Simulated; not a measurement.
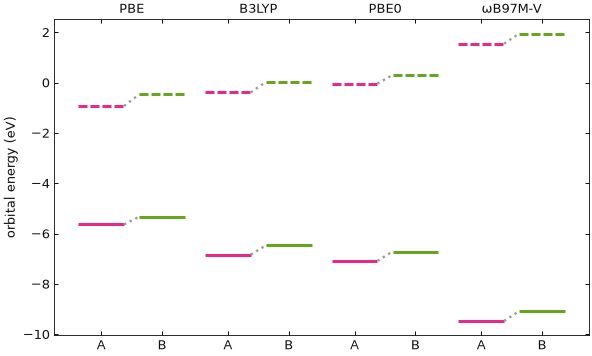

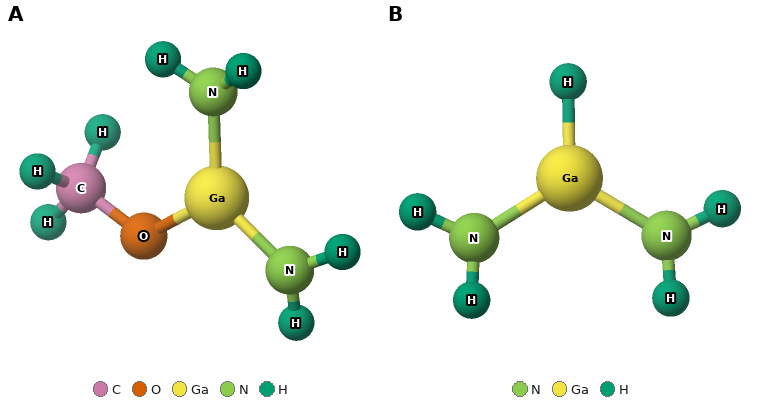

One change: A, CH₇GaN₂O (SMILES C[O][Ga]([NH2])[NH2]), becomes B, GaN₂H₅ (SMILES [NH2][GaH][NH2]). CH₃O (bound through O) on Ga is replaced by H. HOMO (solid) and LUMO (dashed) computed in def2-TZVPP at PBE0-D4/def2-TZVP geometries, both minima by their frequencies, gas phase. Empty levels above zero depend strongly on the basis.

Question: What does the change do to HOMO and LUMO?

Answer: PBE: the HOMO rises by 0.31 eV, the LUMO rises by 0.46 eV, and the separation goes from 4.71 to 4.86 eV. B3LYP: the HOMO rises by 0.36 eV, the LUMO rises by 0.42 eV, and the separation goes from 6.44 to 6.50 eV. PBE0: the HOMO rises by 0.37 eV, the LUMO rises by 0.34 eV, and the separation goes from 7.04 to 7.01 eV. ωB97M-V: the HOMO rises by 0.39 eV, the LUMO rises by 0.40 eV, and the separation goes from 11.02 to 11.03 eV.

Question: Do the functionals agree on the effect?

Answer: They agree on the direction for both levels; the HOMO shift lies between 0.31 and 0.39 eV and the LUMO shift between 0.34 and 0.46 eV, while the separations themselves differ by up to 6.3 eV between functionals.

Known limits of this run: one conformer of each flexible molecule.
